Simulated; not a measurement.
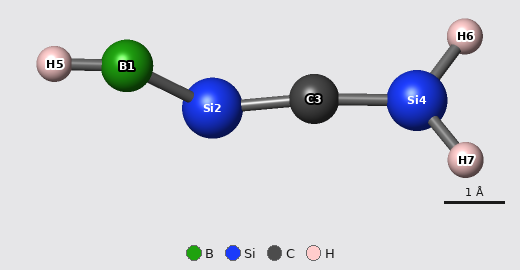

*The input geometry (ball-and-stick view, seen at a tilt; atoms are numbered from 1 in the order of the input).*

Bond lengths as drawn: B–H 1.21 Å, B–Si 1.90 Å, C–Si 1.72 Å and H–Si 1.50 Å.

Run report: CH3BSi2, geometry relaxation

The run: geometry relaxation of CH3BSi2. Method and program: RKS PBE0-D4/def2-TZVP.

Figures and captions count atoms from 1; the log counts them from 0 in places.

### The program's output
```
The last accepted step is kept in [file] (removed where the run ends without a failure and the disk answers)
Engine: dft, x86_64-unknown-linux-gnu
Functional definition: PBE0
  parameter a = 0.25
  parameter kappa = 0.804
  parameter beta = 0.06672455060314922
  exchange = (1 - a)*pbe_x(kappa = kappa, mu = beta*pi^2/3) + a*exact_x
  correlation = pbe_c(beta = beta)
1017 factors; their error is unknown
mean field evaluation 1: about -17491.1577 eV, gradient 6.7e1 eV
mean field evaluation 2: about -17434.2261 eV, gradient 1.2e2 eV
mean field evaluation 4: about -17497.4588 eV, gradient 3.6e1 eV
mean field evaluation 8: about -17502.8860 eV, gradient 1.7e-1 eV
mean field evaluation 16: about -17502.9518 eV, gradient 2.6e-3 eV
mean field -17502.95177392 eV, -643.2216137648 hartree, gradient 3.8e-5 eV, S^2 0.000000; 0 other end points of the search recorded, 0 dependent functions left out
the calculation of the forces begins
reference -17502.95180829 eV, -643.2216150278 hartree; 21, 21 occupied and 133, 133 virtual orbitals, 1017 factors
relax step   1: F+E_penalty+E_count = -17503.11045322 eV  Δ(F+E_penalty+E_count) = +0.000e0 eV  max|allowed force component| = 6.819e-1 eV/Å  Δτ_max = 0.0000 Å  (33 SCF iters, accepted)
these checks for a lower state are left out or cut short: starts, cluster_reference, orbital_swaps, neighbouring_geometries, increment
1017 factors; their error is unknown
mean field -17502.98395807 eV, -643.2227965104 hartree, gradient 2.0e-5 eV, S^2 0.000000; 0 other end points of the search recorded, 0 dependent functions left out
the calculation of the forces begins
reference -17502.98399234 eV, -643.2227977697 hartree; 21, 21 occupied and 133, 133 virtual orbitals, 1017 factors
relax step   2: F+E_penalty+E_count = -17503.14369466 eV  Δ(F+E_penalty+E_count) = -3.324e-2 eV  max|allowed force component| = 3.421e-1 eV/Å  Δτ_max = 0.0379 Å  (37 SCF iters, accepted)
these checks for a lower state are left out or cut short: starts, cluster_reference, orbital_swaps, neighbouring_geometries, increment
1017 factors; their error is unknown
mean field evaluation 32: about -17502.9892 eV, gradient 1.5e-3 eV
mean field -17502.98916936 eV, -643.2229880219 hartree, gradient 2.0e-5 eV, S^2 0.000000; 0 other end points of the search recorded, 0 dependent functions left out
the calculation of the forces begins
reference -17502.98920361 eV, -643.2229892803 hartree; 21, 21 occupied and 133, 133 virtual orbitals, 1017 factors
relax step   3: F+E_penalty+E_count = -17503.14945440 eV  Δ(F+E_penalty+E_count) = -5.760e-3 eV  max|allowed force component| = 3.700e-2 eV/Å  Δτ_max = 0.0135 Å  (37 SCF iters, accepted)
these checks for a lower state are left out or cut short: starts, cluster_reference, orbital_swaps, neighbouring_geometries, increment
1017 factors; their error is unknown
mean field -17502.98954225 eV, -643.2230017253 hartree, gradient 1.5e-5 eV, S^2 0.000000; 0 other end points of the search recorded, 0 dependent functions left out
the calculation of the forces begins
reference -17502.98957650 eV, -643.2230029838 hartree; 21, 21 occupied and 133, 133 virtual orbitals, 1017 factors
relax step   4: F+E_penalty+E_count = -17503.14976355 eV  Δ(F+E_penalty+E_count) = -3.091e-4 eV  max|allowed force component| = 3.234e-2 eV/Å  Δτ_max = 0.0063 Å  (40 SCF iters, accepted)
these checks for a lower state are left out or cut short: starts, cluster_reference, orbital_swaps, neighbouring_geometries, increment
1017 factors; their error is unknown
mean field -17502.99010833 eV, -643.2230225283 hartree, gradient 2.2e-5 eV, S^2 0.000000; 0 other end points of the search recorded, 0 dependent functions left out
the calculation of the forces begins
reference -17502.99014259 eV, -643.2230237874 hartree; 21, 21 occupied and 133, 133 virtual orbitals, 1017 factors
relax step   5: F+E_penalty+E_count = -17503.15009632 eV  Δ(F+E_penalty+E_count) = -3.328e-4 eV  max|allowed force component| = 3.828e-2 eV/Å  Δτ_max = 0.0277 Å  (39 SCF iters, accepted)
these checks for a lower state are left out or cut short: starts, cluster_reference, orbital_swaps, neighbouring_geometries, increment
1017 factors; their error is unknown
mean field -17502.99037763 eV, -643.2230324248 hartree, gradient 2.5e-5 eV, S^2 0.000000; 0 other end points of the search recorded, 0 dependent functions left out
the calculation of the forces begins
reference -17502.99041190 eV, -643.2230336845 hartree; 21, 21 occupied and 133, 133 virtual orbitals, 1017 factors
relax step   6: F+E_penalty+E_count = -17503.15027349 eV  Δ(F+E_penalty+E_count) = -1.772e-4 eV  max|allowed force component| = 2.317e-2 eV/Å  Δτ_max = 0.0161 Å  (39 SCF iters, accepted)
these checks for a lower state are left out or cut short: starts, cluster_reference, orbital_swaps, neighbouring_geometries, increment
1017 factors; their error is unknown
mean field -17502.99043695 eV, -643.2230346051 hartree, gradient 1.5e-5 eV, S^2 0.000000; 0 other end points of the search recorded, 0 dependent functions left out
the calculation of the forces begins
reference -17502.99047122 eV, -643.2230358644 hartree; 21, 21 occupied and 133, 133 virtual orbitals, 1017 factors
relax step   7: F+E_penalty+E_count = -17503.15038619 eV  Δ(F+E_penalty+E_count) = -1.127e-4 eV  max|allowed force component| = 1.207e-2 eV/Å  Δτ_max = 0.0058 Å  (38 SCF iters, accepted)
these checks for a lower state are left out or cut short: starts, cluster_reference, orbital_swaps, neighbouring_geometries, increment
1017 factors; their error is unknown
mean field evaluation 64: about -17502.9904 eV, gradient 8.4e-2 eV
mean field -17502.99045154 eV, -643.2230351410 hartree, gradient 1.4e-5 eV, S^2 0.000000; 0 other end points of the search recorded, 0 dependent functions left out
the calculation of the forces begins
reference -17502.99048581 eV, -643.2230364004 hartree; 21, 21 occupied and 133, 133 virtual orbitals, 1017 factors
relax step   8: F+E_penalty+E_count = -17503.15039915 eV  Δ(F+E_penalty+E_count) = -1.297e-5 eV  max|allowed force component| = 7.584e-3 eV/Å  Δτ_max = 0.0014 Å  (29 SCF iters, accepted)
these checks for a lower state are left out or cut short: starts, cluster_reference, orbital_swaps, neighbouring_geometries, increment
1017 factors; their error is unknown
mean field -17502.99044114 eV, -643.2230347587 hartree, gradient 1.5e-5 eV, S^2 0.000000; 0 other end points of the search recorded, 0 dependent functions left out
the calculation of the forces begins
reference -17502.99047540 eV, -643.2230360180 hartree; 21, 21 occupied and 133, 133 virtual orbitals, 1017 factors
relax step   9: F+E_penalty+E_count = -17503.15038153 eV  Δ(F+E_penalty+E_count) = +1.763e-5 eV  max|allowed force component| = 7.462e-3 eV/Å  Δτ_max = 0.0041 Å  (39 SCF iters, rejected (line search))
these checks for a lower state are left out or cut short: starts, cluster_reference, orbital_swaps, neighbouring_geometries, increment
1017 factors; their error is unknown
mean field -17502.99046289 eV, -643.2230355581 hartree, gradient 1.4e-5 eV, S^2 0.000000; 0 other end points of the search recorded, 0 dependent functions left out
the calculation of the forces begins
reference -17502.99049716 eV, -643.2230368175 hartree; 21, 21 occupied and 133, 133 virtual orbitals, 1017 factors
relax step  10: F+E_penalty+E_count = -17503.15040563 eV  Δ(F+E_penalty+E_count) = -6.474e-6 eV  max|allowed force component| = 1.319e-3 eV/Å  Δτ_max = 0.0017 Å  (28 SCF iters, accepted)
1017 factors; their error is unknown
mean field evaluation 96: about -17502.9905 eV, gradient 2.2e-2 eV
```

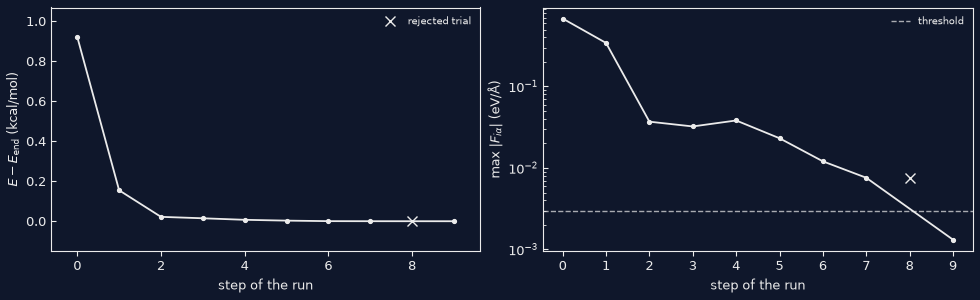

*Progress of the relaxation, step by step (the first geometry is step 0 here and step 1 in the log).*

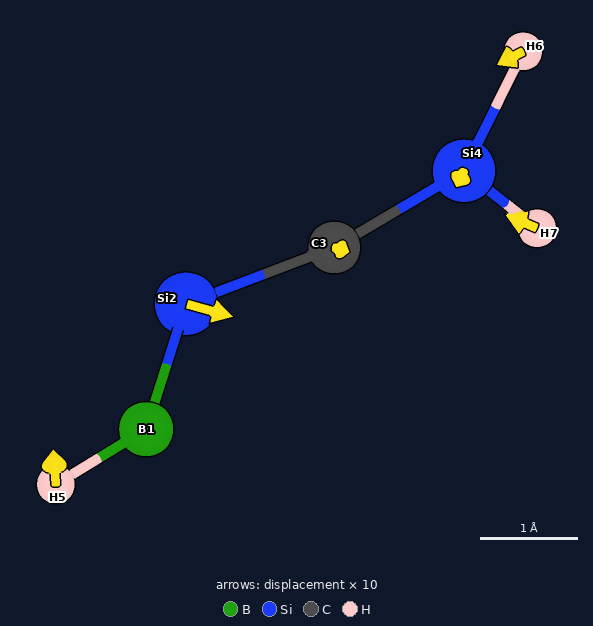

*The starting structure with the displacements as yellow arrows, magnified 10 times (ball-and-stick view, seen at a tilt). The two geometries are laid on each other by the best rigid fit.*

The atom that moves furthest after the best rigid fit is Si2 (0.053 Å). By element the largest moves are Si 0.053 Å, H 0.050 Å, C 0.024 Å, B 0.008 Å. Among the contacts that change: C3–Si4 1.716 → 1.688 Å, B1–H5 1.212 → 1.190 Å, Si4–H6 1.497 → 1.479 Å. The energy falls by 0.92 kcal/mol in 9 geometry steps. The largest force component goes from 0.68 to 0.0013 eV/Å. The line search rejected the trial step at point 8 (counted from 0) and went back. (Atoms are counted from 1 in the order of the input.)

```
mean field -17502.99046289 eV, -643.2230355581 hartree, gradient 1.6e-5 eV, S^2 0.000000; 1 other end points of the search recorded, 0 dependent functions left out
the calculation of the forces begins
reference -17502.99049716 eV, -643.2230368175 hartree; 21, 21 occupied and 133, 133 virtual orbitals, 1017 factors
Total energy: -17503.15043990 eV, -643.2289146047 hartree
Atom 0 at    -2.204693    -0.549311    -1.753127 Å, force     0.000444     0.000656     0.000253 eV/Å
Atom 1 at    -1.075131     0.556347    -0.709373 Å, force    -0.000290    -0.000267    -0.000248 eV/Å
Atom 2 at     0.273492     0.188125     0.237534 Å, force    -0.000448    -0.000747     0.001010 eV/Å
Atom 3 at     1.625416     0.150864     1.247263 Å, force    -0.000014     0.000550    -0.001319 eV/Å
Atom 4 at    -3.160605    -0.495492    -2.459756 Å, force     0.000053    -0.000112    -0.000067 eV/Å
Atom 5 at     1.531784    -0.100722     2.701935 Å, force    -0.000478    -0.000051     0.000508 eV/Å
Atom 6 at     3.009748     0.250189     0.735525 Å, force     0.000733    -0.000030    -0.000136 eV/Å
Dipole moment:     0.068319     0.007640     0.053097 e Å
```

### Trajectory as extended XYZ (Å, eV, eV/Å), 10 frames, from step=1 to step=10
```
7
Properties=species:S:1:pos:R:3:forces:R:3 step=1 energy=-17503.11045
B    -2.2105   -0.5446   -1.7561   -0.3579  -0.0008  -0.2674
Si   -1.1098    0.5960   -0.7144    0.6819  -0.1659   0.4633
C     0.2722    0.2115    0.2327   -0.0013   0.1167   0.0612
Si    1.6432    0.1654    1.2630   -0.4478  -0.0387  -0.3785
H    -3.1785   -0.5344   -2.4861    0.4186   0.0130   0.3169
H     1.5414   -0.1221    2.7290    0.0197   0.0757  -0.3265
H     3.0420    0.2282    0.7319   -0.3133   0.0000   0.1310
7
Properties=species:S:1:pos:R:3:forces:R:3 step=2 energy=-17503.14369
B    -2.1934   -0.5438   -1.7439   -0.1262   0.0073  -0.0906
Si   -1.0943    0.6023   -0.7102    0.3421  -0.1020   0.2396
C     0.2616    0.2039    0.2407    0.0019   0.0896   0.0015
Si    1.6285    0.1541    1.2499   -0.2713  -0.0028  -0.1910
H    -3.1477   -0.5303   -2.4643    0.1075  -0.0072   0.0792
H     1.5324   -0.1167    2.7049    0.0170   0.0164  -0.0730
H     3.0128    0.2305    0.7231   -0.0710  -0.0015   0.0343
7
Properties=species:S:1:pos:R:3:forces:R:3 step=3 energy=-17503.14945
B    -2.1900   -0.5419   -1.7381   -0.0049   0.0079  -0.0085
Si   -1.0849    0.5975   -0.7020    0.0248  -0.0370   0.0108
C     0.2678    0.2027    0.2332   -0.0237   0.0322   0.0029
Si    1.6196    0.1533    1.2432   -0.0040  -0.0123  -0.0177
H    -3.1391   -0.5279   -2.4555   -0.0104   0.0021  -0.0039
H     1.5245   -0.1157    2.6940    0.0016   0.0031   0.0126
H     3.0022    0.2320    0.7252    0.0166   0.0039   0.0040
7
Properties=species:S:1:pos:R:3:forces:R:3 step=4 energy=-17503.14976
B    -2.1920   -0.5419   -1.7423   -0.0036   0.0058   0.0017
Si   -1.0834    0.5915   -0.7027    0.0049  -0.0323  -0.0050
C     0.2664    0.1999    0.2367   -0.0053   0.0250   0.0008
Si    1.6205    0.1525    1.2435    0.0010  -0.0112  -0.0010
H    -3.1431   -0.5239   -2.4573   -0.0026   0.0065  -0.0020
H     1.5277   -0.1123    2.6957    0.0016   0.0019   0.0048
H     3.0038    0.2343    0.7263    0.0040   0.0043   0.0008
7
Properties=species:S:1:pos:R:3:forces:R:3 step=5 energy=-17503.15010
B    -2.2056   -0.5461   -1.7472    0.0242   0.0101  -0.0075
Si   -1.0717    0.5691   -0.7143   -0.0383  -0.0219  -0.0150
C     0.2674    0.1903    0.2423    0.0152   0.0039  -0.0009
Si    1.6234    0.1502    1.2466    0.0170  -0.0026   0.0198
H    -3.1567   -0.5059   -2.4623    0.0053   0.0090   0.0198
H     1.5348   -0.1059    2.7016   -0.0033   0.0074  -0.0137
H     3.0084    0.2482    0.7333   -0.0201  -0.0059  -0.0025
7
Properties=species:S:1:pos:R:3:forces:R:3 step=6 energy=-17503.15027
B    -2.2034   -0.5492   -1.7593   -0.0039   0.0107   0.0232
Si   -1.0738    0.5545   -0.7100   -0.0143  -0.0127  -0.0221
C     0.2739    0.1857    0.2377   -0.0004  -0.0016  -0.0031
Si    1.6254    0.1505    1.2479    0.0167   0.0008   0.0111
H    -3.1664   -0.4941   -2.4573    0.0194   0.0032   0.0016
H     1.5333   -0.0990    2.7037   -0.0032  -0.0029  -0.0124
H     3.0110    0.2516    0.7374   -0.0143   0.0025   0.0017
7
Properties=species:S:1:pos:R:3:forces:R:3 step=7 energy=-17503.15039
B    -2.2039   -0.5493   -1.7536    0.0046   0.0102   0.0081
Si   -1.0743    0.5588   -0.7101   -0.0112  -0.0121  -0.0110
C     0.2732    0.1876    0.2374    0.0000   0.0018  -0.0005
Si    1.6251    0.1510    1.2471    0.0064  -0.0010   0.0043
H    -3.1615   -0.4969   -2.4586    0.0055   0.0007   0.0023
H     1.5314   -0.1016    2.7019   -0.0003   0.0004  -0.0040
H     3.0100    0.2502    0.7359   -0.0050   0.0001   0.0009
7
Properties=species:S:1:pos:R:3:forces:R:3 step=8 energy=-17503.15040
B    -2.2045   -0.5496   -1.7531    0.0042   0.0073   0.0040
Si   -1.0742    0.5575   -0.7102   -0.0067  -0.0076  -0.0056
C     0.2734    0.1873    0.2374    0.0004   0.0013  -0.0002
Si    1.6253    0.1511    1.2472    0.0014  -0.0007   0.0016
H    -3.1612   -0.4957   -2.4589    0.0016  -0.0005   0.0010
H     1.5313   -0.1012    2.7018    0.0003   0.0004  -0.0006
H     3.0099    0.2506    0.7360   -0.0011  -0.0002  -0.0001
7
Properties=species:S:1:pos:R:3:forces:R:3 step=9 energy=-17503.15038 accepted=F
B    -2.2029   -0.5490   -1.7547   -0.0075  -0.0027   0.0057
Si   -1.0772    0.5570   -0.7074    0.0037   0.0034  -0.0019
C     0.2723    0.1908    0.2391    0.0030  -0.0034  -0.0008
Si    1.6254    0.1504    1.2471   -0.0029   0.0013   0.0001
H    -3.1598   -0.4969   -2.4601    0.0045   0.0010  -0.0025
H     1.5327   -0.1003    2.7020    0.0005  -0.0019  -0.0007
H     3.0094    0.2480    0.7340   -0.0013   0.0021   0.0001
7
Properties=species:S:1:pos:R:3:forces:R:3 step=10 energy=-17503.15041
B    -2.2047   -0.5493   -1.7531    0.0004   0.0007   0.0003
Si   -1.0751    0.5563   -0.7094   -0.0003  -0.0003  -0.0002
C     0.2735    0.1881    0.2375   -0.0004  -0.0007   0.0010
Si    1.6254    0.1509    1.2473    0.0000   0.0006  -0.0013
H    -3.1606   -0.4955   -2.4598    0.0001  -0.0001  -0.0001
H     1.5318   -0.1007    2.7019   -0.0005  -0.0001   0.0005
H     3.0097    0.2502    0.7355    0.0007   0.0000  -0.0001
```

This output came from the following input.

### Input file
```yaml
crystal:
  periodic: [false, false, false]
  atoms:
    - { symbol: B, position_ang: [-2.21049, -0.544608, -1.756099] }
    - { symbol: Si, position_ang: [-1.109796, 0.595977, -0.714437] }
    - { symbol: C, position_ang: [0.272198, 0.211522, 0.232664] }
    - { symbol: Si, position_ang: [1.643179, 0.165419, 1.263019] }
    - { symbol: H, position_ang: [-3.178507, -0.534401, -2.486073] }
    - { symbol: H, position_ang: [1.541379, -0.122101, 2.729001] }
    - { symbol: H, position_ang: [3.042048, 0.228193, 0.731926] }
basis:
  gaussian: { orbitals: def2-TZVP }
hamiltonian:
  xc: pbe0
  dispersion: d4
output:
  forces: true
relax:
  f_tol: 0.003
  max_steps: 120
```

Run as:
```bash
dft run input.yaml --threads 1 --pin off --max-ram 2560MiB --backend cpu --events-out ev --progress --plain --runs-dir out
```

### Results in brief

| quantity | value |
| --- | --- |
| outcome | converged |
| total energy | −17503.1504 eV |
| mean-field energy | −17502.9905 eV |
| largest force (length of the vector) at the end | 0.001 eV/Å |
| hardware | 1 thread of Intel Xeon (Granite Rapids), 32 GiB of memory available, shared host |
| wall time | 36 s |
| peak memory | 0.29 GiB |
